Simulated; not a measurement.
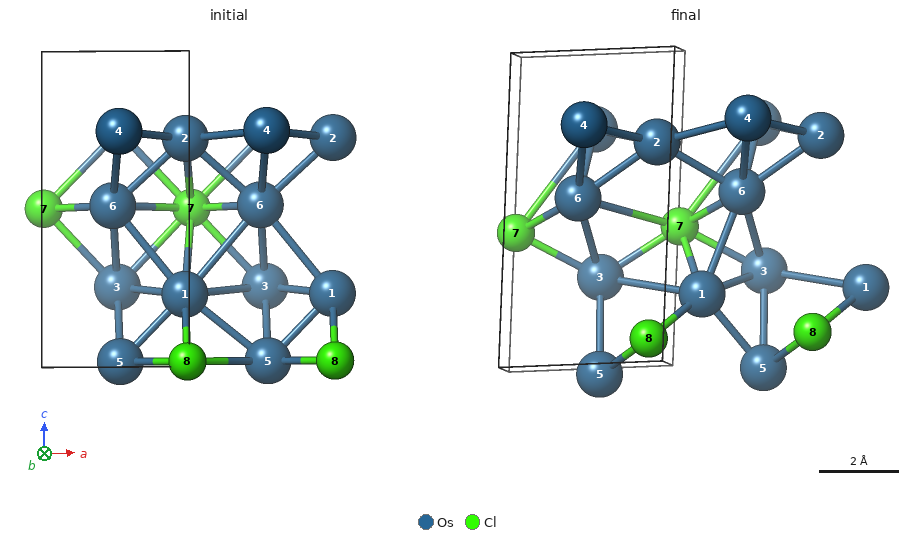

The structure of solid Os3Cl (built on the Cu3Au (L1_2)_221 type) (coarse preliminary run) before (left) and after (right) a relaxation, at one scale.

A ball-and-stick model of the cell of the calculation, repeated 2 × 1 × 1 with one cell outlined, seen along the b axis.

Method: DFT PBE, scalar-relativistic, plane waves, PAW. Settings: plane-wave cutoff 420 eV; k-point mesh 6 × 6 × 4; occupations gaussian; smearing width 0.1 eV; no spin polarisation; cell and atoms relaxed; force threshold 0.015 eV/Å; at most 120 steps.

What changed between the two?

The run was cut off at its time limit before the relaxation converged, so the last structure is only a point on the way. Over 9 geometry steps the energy falls by 472 meV per atom. Largest force component: 2.5 eV/Å at the start, 0.86 eV/Å at the end. Pressure: 15.39 GPa at the start and 0.00 GPa at the end. Os1 moves most relative to the cell: 0.93 Å roughly along +a. Largest moves by element: Os 0.93 Å, Cl 0.60 Å. The drawn cell changes as follows: a 3.741 → 4.167 Å (+11.4 %), b 3.917 → 4.070 Å (+3.9 %), c 7.998 → 7.979 Å (−0.2 %), α 90.2° → 93.3°, β 89.7° → 85.6°, γ 88.6° → 81.6°; the volume changes by +13.7 %. Among the contacts that change: Os1–Os3 2.659 → 3.735 Å, Os1–Os6 2.901 → 3.977 Å, Os5–Cl8 2.714 → 3.682 Å, Os1–Os5 2.362 → 3.304 Å. Near contacts open: Os1–Os3 (2.66 → 3.74 Å), Os1–Os5 (2.36 → 3.30 Å), Os1–Os6 (2.90 → 3.98 Å), Os3–Os5 (2.75 → 3.67 Å). Among the angles between lasting bonds that change: Os1–Cl8–Os5 122.8° → 169.5°, Os1–Cl8–Os5 123.5° → 165.9°, Os1–Cl8–Os3 63.7° → 104.5°. The space group stays P1 (No. 1).

The PBE cell relaxation behind this (8 atoms in its input) was stopped at its time limit after 13 min of wall time on one thread of Intel Xeon Platinum 8259CL (Skylake/Cascade Lake), with a peak memory of 0.71 GiB. The command was `dft run input.yaml --threads 1 --pin off --max-ram 2560MiB --backend cpu --events-out ev --progress --plain --runs-dir out`. The host was shared with other jobs. The program was a development build.
